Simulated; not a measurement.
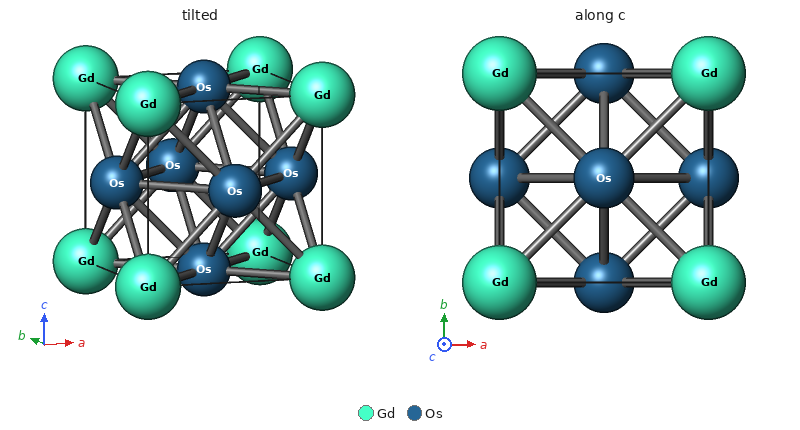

A ball-and-stick rendering, viewed slightly off an axis and along the c axis. Atoms at the boundary of the conventional unit cell (the box) are drawn once for each face, edge or corner they touch.

GdOs₃, Cu₃Au (L1₂) type, space group Pm-3m (No. 221), a = 4.065 Å, b = 4.065 Å, c = 4.065 Å, α = 90.00°, β = 90.00°, γ = 90.00°. The initial geometry was a structure type filled with these elements by a generator (whether the compound takes this form wasn't checked). Earlier steps of the study, as a rule a relaxation of our own, may have changed the cell and positions, so they can lie some per cent off the listed ones. The program was used for an electronic-structure calculation on it.

This one geometry was computed with an electronic-structure code (DFT, plane waves, PAW) at five levels of theory: PBE with spin-orbit coupling, PBE, PBEsol, LDA and r2SCAN.

Q: Which level gives the highest pressure at this volume, and what does that say about its equilibrium volume?

A: Highest: PBE with spin-orbit coupling (0.7 GPa), which points to the largest equilibrium volume. Lowest, with the smallest volume: LDA (-13.2 GPa). Levels within 0.5 GPa of each other can't be told apart.

Q: How does the band gap change with the level of theory?

A: All levels give a metal.

Q: Collect the results in a table.

A:
| level | cutoff (eV) | k-mesh of the run's cell | gap (eV) | pressure (GPa) |
| --- | --- | --- | --- | --- |
| PBE with spin-orbit coupling | 420 | 8×8×8 | metal | 0.7 |
| PBE | 420 | 8×8×8 | metal | -9.2 |
| PBEsol | 420 | 8×8×8 | metal | -8.6 |
| LDA | 420 | 8×8×8 | metal | -13.2 |
| r2SCAN | 500 | 8×8×8 | metal | -2.7 |

Gaps are taken on the k-mesh, the band path or extra points of each run.

Wall-clock times with 4 atoms in the input: PBE single point, 3.2 s; LDA single point, 7.3 s; PBEsol single point, 8.2 s; r2SCAN single point, 47 s; PBE single point with spin-orbit coupling, 3.1 min. They ran on 2 threads of Arm Neoverse V1. Launch command: `dft run input.yaml --threads 2 --pin off --max-ram 2662MiB --backend cpu --events-out ev --progress --plain --runs-dir out`. The times give a sense of scale, and aren't a controlled comparison. The hosts were shared, so the times are rough. The program was a development build.
